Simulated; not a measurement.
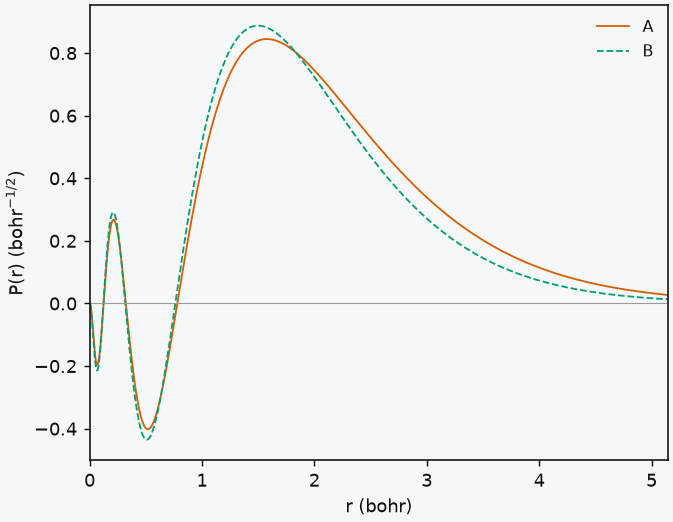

Two nuclei with the same 102 electrons, [Rn] 5f14 6d2 (open shells shared over both j by 2j + 1), were computed: Bh⁵⁺; Sg⁴⁺. Level of theory: Dirac Kohn-Sham, PBE, spin-unpolarised, spherical densities, finite nucleus. Computed with the in-house radial solver.

The plot shows P(r) = r R(r) of the 6d3/2 orbital in both runs (large components where relativistic).

### Which curve belongs to which run?

A is Sg⁴⁺ (⟨r⟩ = 1.84 bohr, eigenvalue −41.4 eV); B is Bh⁵⁺ (⟨r⟩ = 1.71 bohr, eigenvalue −55.8 eV). The larger nuclear charge pulls the orbital in.

Two timed runs behind this needed 0.22 s of wall time each, on one thread (processor not recorded).
